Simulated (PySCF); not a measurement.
## Electronic structure of C₃H₇ClO₃Si₂ (SMILES C#C[Si](O)(O)O[SiH2]CCl) in real space

```xyz
16

C    -3.0137    1.6860    0.8667
C    -2.3664    0.7400    0.5083
Si   -1.3746   -0.7264   -0.0433
O    -1.6844   -1.1477   -1.5719
O    -1.6510   -2.0238    0.8942
O     0.1881   -0.2805    0.0522
Si    1.4923    0.0221   -0.8524
C     2.7833    0.6459    0.4062
Cl    4.2875    1.0194   -0.4668
H    -3.5806    2.5164    1.1766
H    -2.4018   -1.7467   -1.7602
H    -1.3773   -2.0247    1.8064
H     1.9681   -1.2122   -1.4723
H     1.1968    1.0696   -1.8245
H     2.4833    1.5627    0.9090
H     3.0428   -0.0911    1.1629
```

Geometry: GFN2-xTB.

Method: PBE0/pcSseg-1, SCF density, gas phase, non-relativistic in PySCF.

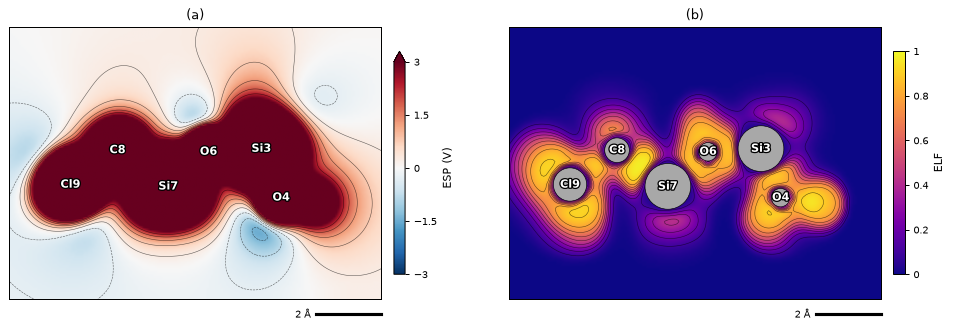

Figure 1. (a) electrostatic potential; (b) ELF on the plane of atoms O6, Si7 and C8. Grey discs cover the atomic cores in the ELF map.

Describe what can be read from this map.

The plane passes through Si, O, C and Cl nuclei.
Si–O (1.62 Å): the ELF peaks at about 0.85 between the atoms; a short, strongly polar bond.
C–Cl (1.78 Å): the ELF peaks at about 0.90 between the atoms: a covalent bond.
C–Si (1.91 Å): the ELF peaks at about 1 between the atoms, as expected for a shared electron pair.
The ELF also peaks beside Cl9, O4 and O6, away from the bonds: lone-pair regions.
In this plane, outside the dense part of the molecule, the potential is most negative (−1.5 V) near O4.

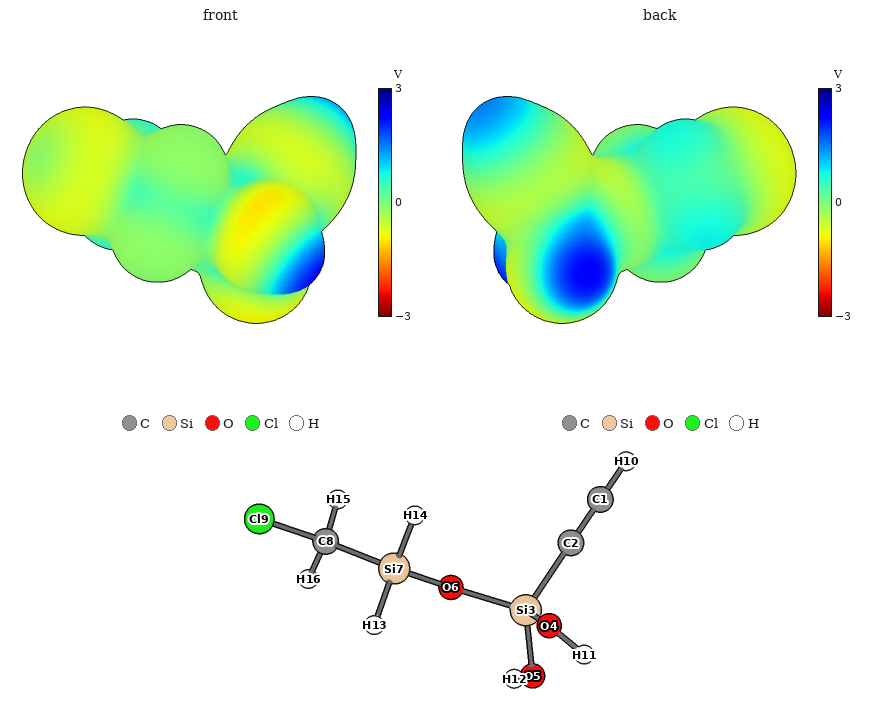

Figure 2. The electrostatic potential painted on the density surface at 0.001 e/bohr³, seen from the front and from behind; the colour scale runs from red (negative) to blue (positive). The bare structure is drawn below in the same view.

Which sites attract a positive test charge, and which a negative one?

A positive charge is drawn to the negative regions and a negative charge to the positive ones. The most negative region (about −0.9 V, or −21 kcal/mol for a unit charge) lies over O4, the most positive (about +2.2 V, or +51 kcal/mol for a unit charge) over H11 and H12.

Timing: the PBE0/pcSseg-1 NMR shielding run behind this (16 atoms in its input) took 91 s on one thread of Arm Neoverse N1, with a peak memory of 0.93 GiB. The host was shared with other jobs.
